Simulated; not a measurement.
## Molecular dynamics of C₄HF₅ (part 2 of 2)

The same run, continued: C₄HF₅; RKS r2SCAN-d4/def2-SVP. The geometry comes from this level: PBE0-D4/def2-TZVP.

Geometry of the input (Å):
```
F  0.3882  1.9987  0.4210
C  -0.2166  1.4952  -0.6480
C  -0.5660  0.2165  -0.7111
F  -1.2260  -0.2040  -1.8003
C  -0.3242  -0.8102  0.2801
F  -1.3680  -1.5865  0.5954
C  0.8382  -1.0377  0.8828
F  1.9377  -0.3847  0.6244
F  1.0100  -1.9416  1.8070
H  -0.3901  2.2030  -1.4484
```

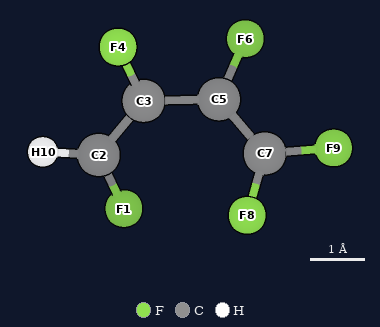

Figure 1. The geometry at step 13 of the log (ball-and-stick view, seen at a tilt; atoms are numbered from 1 in the order of the input).

## Trajectory as extended XYZ, continued
```
10
Properties=species:S:1:pos:R:3:forces:R:3 step=6 time_fs=12.0 energy=-17724.23246 temperature=188.0
F     0.3388    1.9873    0.4991   -0.1450  -0.3445  -0.1703
C    -0.2286    1.5115   -0.6216    0.3890   0.7053   0.0618
C    -0.5619    0.2184   -0.7338   -0.5683  -0.6910  -0.3177
F    -1.1982   -0.2324   -1.8469    0.2276   0.4850   0.2839
C    -0.3545   -0.8356    0.2470    1.3614   0.7039   0.8788
F    -1.4022   -1.5756    0.6297    0.0599  -0.0818  -0.2407
C     0.8358   -0.9995    0.9003   -0.5962  -0.1425  -1.0726
F     1.9510   -0.3456    0.6067   -0.7227  -0.3131   0.2324
F     1.0177   -1.9658    1.7588    0.1876   0.1223   0.3301
H    -0.3062    2.2909   -1.3965   -0.1933  -0.4437   0.0141
10
Properties=species:S:1:pos:R:3:forces:R:3 step=7 time_fs=14.0 energy=-17724.19747 temperature=158.4
F     0.3346    1.9874    0.5159   -0.4905  -0.6600  -0.8419
C    -0.2389    1.5017   -0.6257    0.9288   1.6997   0.8595
C    -0.5605    0.2213   -0.7404   -0.8302  -1.4539  -0.3886
F    -1.1943   -0.2351   -1.8534    0.2387   0.5127   0.2747
C    -0.3510   -0.8282    0.2378    0.8592   0.1468   1.2526
F    -1.4130   -1.5779    0.6327    0.6495   0.3538  -0.4764
C     0.8374   -0.9936    0.8948   -0.8153  -0.5413  -0.8473
F     1.9463   -0.3446    0.6055   -0.4672  -0.1827   0.1898
F     1.0176   -1.9719    1.7520    0.1244   0.4071   0.0976
H    -0.3142    2.2837   -1.3885   -0.1975  -0.2821  -0.1201
10
Properties=species:S:1:pos:R:3:forces:R:3 step=8 time_fs=16.0 energy=-17724.16132 temperature=169.0
F     0.3299    1.9857    0.5303   -0.7077  -0.8018  -1.3468
C    -0.2454    1.4967   -0.6275    1.1304   1.4718   1.7076
C    -0.5613    0.2200   -0.7479   -0.8032  -1.5517  -0.2494
F    -1.1897   -0.2356   -1.8582    0.1780   0.4652   0.1672
C    -0.3447   -0.8197    0.2320   -0.0137  -0.3557   1.3249
F    -1.4224   -1.5798    0.6358    1.1644   0.7108  -0.6642
C     0.8354   -0.9892    0.8833   -0.5914  -1.0657  -0.2744
F     1.9395   -0.3447    0.6044   -0.1952  -0.0188   0.1053
F     1.0181   -1.9776    1.7458    0.0079   0.7423  -0.2011
H    -0.3416    2.2524   -1.3835   -0.1695   0.4037  -0.5691
10
Properties=species:S:1:pos:R:3:forces:R:3 step=9 time_fs=18.0 energy=-17724.14241 temperature=205.3
F     0.3232    1.9824    0.5433   -0.8146  -0.7922  -1.6854
C    -0.2482    1.4971   -0.6233    0.8826   1.0557   1.5494
C    -0.5655    0.2151   -0.7564   -0.4440  -0.9457   0.1807
F    -1.1838   -0.2335   -1.8622    0.0339   0.3488  -0.0549
C    -0.3377   -0.8113    0.2307   -1.0371  -0.6850   1.0670
F    -1.4278   -1.5791    0.6400    1.4883   0.9096  -0.7650
C     0.8319   -0.9875    0.8677   -0.1418  -1.5693   0.4561
F     1.9306   -0.3454    0.6045    0.1378   0.1843  -0.0202
F     1.0177   -1.9816    1.7385   -0.1026   0.9806  -0.4342
H    -0.3898    2.2269   -1.4030   -0.0024   0.5131  -0.2934
10
Properties=species:S:1:pos:R:3:forces:R:3 step=10 time_fs=20.0 energy=-17724.11801 temperature=197.9
F     0.3142    1.9772    0.5529   -0.8035  -0.6692  -1.7607
C    -0.2495    1.5033   -0.6152    0.2442   0.6888   0.4547
C    -0.5743    0.2090   -0.7650    0.1425   0.1029   0.8011
F    -1.1775   -0.2294   -1.8676   -0.1640   0.1908  -0.3424
C    -0.3335   -0.8051    0.2332   -1.8494  -0.7629   0.6140
F    -1.4290   -1.5745    0.6443    1.5726   0.9213  -0.7666
C     0.8293   -0.9892    0.8524    0.1803  -1.8990   1.0421
F     1.9207   -0.3456    0.6056    0.5129   0.3948  -0.1547
F     1.0159   -1.9841    1.7298   -0.1533   1.0395  -0.5183
H    -0.4433    2.2254   -1.4341    0.3178  -0.0069   0.6308
10
Properties=species:S:1:pos:R:3:forces:R:3 step=11 time_fs=22.0 energy=-17724.09236 temperature=184.8
F     0.3038    1.9704    0.5579   -0.6736  -0.4506  -1.5321
C    -0.2511    1.5142   -0.6052   -0.4008  -0.2730  -0.3813
C    -0.5836    0.2033   -0.7705    0.6857   1.2627   1.3024
F    -1.1711   -0.2241   -1.8744   -0.3327   0.0532  -0.5716
C    -0.3354   -0.8007    0.2365   -2.0294  -0.7525   0.3181
F    -1.4287   -1.5665    0.6463    1.4588   0.7928  -0.6951
C     0.8292   -0.9950    0.8403    0.0872  -1.9060   1.2021
F     1.9130   -0.3453    0.6063    0.8041   0.5396  -0.2563
F     1.0138   -1.9852    1.7192   -0.1306   0.9011  -0.4271
H    -0.4846    2.2291   -1.4418    0.5312  -0.1673   1.0409
10
Properties=species:S:1:pos:R:3:forces:R:3 step=12 time_fs=24.0 energy=-17724.12470 temperature=201.7
F     0.2939    1.9639    0.5609   -0.4970  -0.2280  -1.1505
C    -0.2549    1.5245   -0.5952   -0.6527  -1.6659  -0.2962
C    -0.5902    0.2000   -0.7697    0.9200   2.1036   1.3388
F    -1.1658   -0.2173   -1.8828   -0.3684   0.0081  -0.5577
C    -0.3427   -0.7976    0.2384   -1.5401  -0.7673   0.3232
F    -1.4270   -1.5573    0.6452    1.1610   0.5597  -0.5800
C     0.8295   -1.0061    0.8324   -0.2755  -1.4472   0.8520
F     1.9083   -0.3445    0.6074    0.8632   0.5386  -0.2952
F     1.0102   -1.9853    1.7059   -0.0428   0.5235  -0.1221
H    -0.5020    2.2223   -1.4104    0.4323   0.3748   0.4878
10
Properties=species:S:1:pos:R:3:forces:R:3 step=13 time_fs=26.0 energy=-17724.16497 temperature=212.9
F     0.2856    1.9580    0.5624   -0.3181  -0.0898  -0.7277
C    -0.2603    1.5301   -0.5874   -0.5472  -2.6484   0.3237
C    -0.5945    0.2025   -0.7638    0.8180   2.3070   0.9163
F    -1.1634   -0.2096   -1.8914   -0.2750   0.0658  -0.3025
C    -0.3534   -0.7965    0.2385   -0.6641  -0.6803   0.4506
F    -1.4232   -1.5469    0.6420    0.6775   0.2302  -0.4317
C     0.8283   -1.0207    0.8276   -0.6859  -0.6393   0.1723
F     1.9046   -0.3441    0.6095    0.7663   0.4462  -0.2969
F     1.0052   -1.9848    1.6909    0.0807  -0.0634   0.3655
H    -0.4998    2.2286   -1.3590    0.1477   1.0721  -0.4696
10
Properties=species:S:1:pos:R:3:forces:R:3 step=14 time_fs=28.0 energy=-17724.22766 temperature=253.8
F     0.2776    1.9536    0.5624   -0.1331  -0.0929  -0.2470
C    -0.2668    1.5272   -0.5791   -0.5713  -1.6047  -0.1205
C    -0.5965    0.2100   -0.7562    0.4572   1.7837   0.2611
F    -1.1634   -0.2030   -1.9003   -0.0980   0.1978   0.0931
C    -0.3648   -0.7968    0.2392    0.2802  -0.3875   0.4436
F    -1.4183   -1.5353    0.6373    0.0445  -0.1824  -0.2376
C     0.8253   -1.0355    0.8221   -0.9052   0.1898  -0.4529
F     1.9013   -0.3440    0.6114    0.5818   0.3105  -0.2924
F     1.0006   -1.9856    1.6771    0.1910  -0.6454   0.8372
H    -0.4902    2.2824   -1.3201    0.1528   0.4310  -0.2846
10
Properties=species:S:1:pos:R:3:forces:R:3 step=15 time_fs=30.0 energy=-17724.21145 temperature=232.8
F     0.2699    1.9512    0.5619    0.0182  -0.1989   0.1928
C    -0.2749    1.5191   -0.5717   -0.5175   0.6597  -0.8547
C    -0.5977    0.2201   -0.7476   -0.0387   0.7380  -0.4752
F    -1.1641   -0.1983   -1.9097    0.1194   0.3580   0.5623
C    -0.3752   -0.7966    0.2430    0.9848   0.1235   0.1393
F    -1.4122   -1.5232    0.6314   -0.6960  -0.6625   0.0064
C     0.8191   -1.0475    0.8123   -0.5874   0.7113  -0.6115
F     1.8996   -0.3428    0.6137    0.2751   0.1330  -0.3046
F     0.9970   -1.9879    1.6667    0.2191  -0.9584   1.0459
H    -0.4741    2.3592   -1.2877    0.2230  -0.9036   0.2993
10
Properties=species:S:1:pos:R:3:forces:R:3 step=16 time_fs=32.0 energy=-17724.12869 temperature=214.9
F     0.2616    1.9493    0.5631    0.1395  -0.3086   0.5672
C    -0.2840    1.5134   -0.5666   -0.1413   2.1834  -0.7030
C    -0.5991    0.2340   -0.7403   -0.4989  -0.6477  -1.0023
F    -1.1644   -0.1946   -1.9173    0.2964   0.5106   0.9433
C    -0.3836   -0.7969    0.2485    1.3878   0.8795  -0.4528
F    -1.4063   -1.5116    0.6244   -1.4812  -1.1763   0.2701
C     0.8104   -1.0556    0.7986    0.1178   0.7815  -0.2550
F     1.8974   -0.3428    0.6162   -0.0110   0.0063  -0.3577
F     0.9945   -1.9920    1.6598    0.1540  -0.9538   0.9441
H    -0.4483    2.4016   -1.2392    0.0368  -1.2749   0.0461
10
Properties=species:S:1:pos:R:3:forces:R:3 step=17 time_fs=34.0 energy=-17724.06045 temperature=151.8
F     0.2539    1.9462    0.5684    0.2102  -0.3540   0.7997
C    -0.2922    1.5149   -0.5632    0.3061   2.2327   0.0981
C    -0.6014    0.2488   -0.7372   -0.7643  -1.7671  -1.2240
F    -1.1646   -0.1895   -1.9222    0.3953   0.6194   1.1507
C    -0.3875   -0.7959    0.2512    1.3574   1.5374  -1.0396
F    -1.4033   -1.5013    0.6172   -2.0152  -1.5333   0.4495
C     0.8028   -1.0598    0.7828    0.8952   0.4549   0.4294
F     1.8941   -0.3436    0.6172   -0.1562  -0.0391  -0.4265
F     0.9929   -1.9987    1.6557    0.0271  -0.6649   0.5810
H    -0.4217    2.3974   -1.1911   -0.2556  -0.4860  -0.8183
10
Properties=species:S:1:pos:R:3:forces:R:3 step=18 time_fs=36.0 energy=-17724.04329 temperature=151.1
F     0.2482    1.9412    0.5762    0.2129  -0.2718   0.8234
C    -0.2984    1.5246   -0.5596    0.4712   1.1596   0.6944
C    -0.6043    0.2580   -0.7390   -0.7369  -1.7827  -1.2033
F    -1.1660   -0.1818   -1.9246    0.4202   0.6351   1.1828
C    -0.3858   -0.7885    0.2494    0.7334   1.5739  -1.2884
F    -1.4043   -1.4945    0.6100   -1.9910  -1.5140   0.4399
C     0.7974   -1.0627    0.7682    1.5890   0.0609   1.1118
F     1.8901   -0.3447    0.6166   -0.1781  -0.0551  -0.4711
F     0.9912   -2.0066    1.6534   -0.1148  -0.2915   0.1566
H    -0.4063    2.3786   -1.1795   -0.4058   0.4856  -1.4462
10
Properties=species:S:1:pos:R:3:forces:R:3 step=19 time_fs=38.0 energy=-17724.13979 temperature=217.9
F     0.2433    1.9349    0.5858    0.1706  -0.0951   0.6874
C    -0.3026    1.5377   -0.5532    0.2186   0.9393  -0.1177
C    -0.6069    0.2609   -0.7461   -0.4843  -0.8744  -0.9500
F    -1.1676   -0.1730   -1.9234    0.3469   0.5567   0.9819
C    -0.3809   -0.7734    0.2421    0.0089   0.8706  -0.9972
F    -1.4088   -1.4917    0.6026   -1.4849  -1.1510   0.2610
C     0.7965   -1.0667    0.7577    1.7519  -0.1008   1.4116
F     1.8867   -0.3464    0.6146   -0.0690  -0.0554  -0.4702
F     0.9889   -2.0142    1.6511   -0.2122  -0.0231  -0.1386
H    -0.4057    2.3841   -1.2213   -0.2466  -0.0668  -0.6682
10
Properties=species:S:1:pos:R:3:forces:R:3 step=20 time_fs=40.0 energy=-17724.18953 temperature=258.9
F     0.2399    1.9270    0.5980    0.0709   0.0910   0.3726
C    -0.3053    1.5527   -0.5483   -0.1248   0.7924  -1.2738
C    -0.6104    0.2613   -0.7568   -0.0923   0.4202  -0.4977
F    -1.1685   -0.1643   -1.9191    0.1664   0.4069   0.5626
C    -0.3755   -0.7539    0.2318   -0.3932  -0.2406  -0.3065
F    -1.4163   -1.4916    0.5953   -0.7718  -0.6380   0.0123
C     0.8014   -1.0704    0.7520    1.2022  -0.0838   1.3319
F     1.8840   -0.3469    0.6118    0.1787  -0.0310  -0.4218
F     0.9855   -2.0217    1.6497   -0.2378   0.1876  -0.3392
H    -0.4128    2.3961   -1.2871    0.0017  -0.9049   0.5596
```

Run time: the run behind this (10 atoms in its input) took 65 s of wall time on 4 threads of Arm Neoverse V1. Launch command: `dft run in.yaml --threads 4 --pin off --events-out ev --progress --plain --max-ram 11315MiB`. The host was shared, and the program was a development build.
